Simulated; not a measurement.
# Run report: C$_{2}$H$_{8}$InNO$_{2}$, single-point calculation

System: C$_{2}$H$_{8}$InNO$_{2}$, SMILES C[N](C)[In]([OH])[OH].
Method: RKS wB97/x2c-TZVPPall.

The geometry comes from this level: PBE0-D4/def2-TZVP.

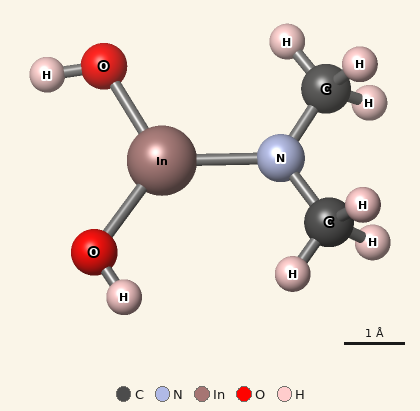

*The structure as given in the input (ball-and-stick view, seen at a tilt). Sticks mark near contacts.*

Bond lengths as drawn: C–H 1.09 to 1.10 Å, C–N 1.44 Å, H–O 0.96 Å, In–N 2.00 Å and In–O 1.98 Å.

### Input file
```yaml
crystal:
  periodic: [false, false, false]
  atoms:
    - {symbol: C, position_ang: [-0.399307, -1.164214, 1.225440]}
    - {symbol: N, position_ang: [0.269719, -0.340053, 0.256319]}
    - {symbol: C, position_ang: [1.700744, -0.502810, 0.251966]}
    - {symbol: In, position_ang: [-0.658007, 0.995945, -0.899713]}
    - {symbol: O, position_ang: [0.411238, 2.090177, -2.150707]}
    - {symbol: O, position_ang: [-2.614922, 1.318520, -0.942448]}
    - {symbol: H, position_ang: [-0.067131, -0.945115, 2.252379]}
    - {symbol: H, position_ang: [-0.209330, -2.233796, 1.046464]}
    - {symbol: H, position_ang: [-1.482133, -1.017387, 1.194610]}
    - {symbol: H, position_ang: [2.143437, -0.250445, 1.228037]}
    - {symbol: H, position_ang: [2.168804, 0.137321, -0.498678]}
    - {symbol: H, position_ang: [1.985141, -1.542049, 0.026532]}
    - {symbol: H, position_ang: [-0.142427, 2.683790, -2.663731]}
    - {symbol: H, position_ang: [-3.105826, 0.770114, -0.326470]}
basis:
  gaussian: {orbitals: x2c-TZVPPall}
hamiltonian: {xc: {name: wB97}}
accuracy: high
scf: {max_iter: 3}
```

Command:
```bash
dft run in.yaml --threads 4 --pin off --events-out ev --progress --plain --max-ram 11315MiB
```

### The program's output
```
Error: invalid value for `basis.gaussian`: such a run doesn't read scf.max_iter; remove what it names
```

### What the run reported

| quantity | value |
| --- | --- |
| outcome | refused by the program |
| hardware | 4 threads of Arm Neoverse V2, 23 GiB of memory available, shared host |

### What went wrong

This input holds a deliberate fault: key. The program refused the input: “invalid value for `basis.gaussian`: such a run doesn't read scf.max_iter; remove what it names”

Cost: the run behind this (14 atoms in its input) lasted 0.05 s of wall time on 4 threads of Arm Neoverse V2. The machine was shared, and the program was a development build.
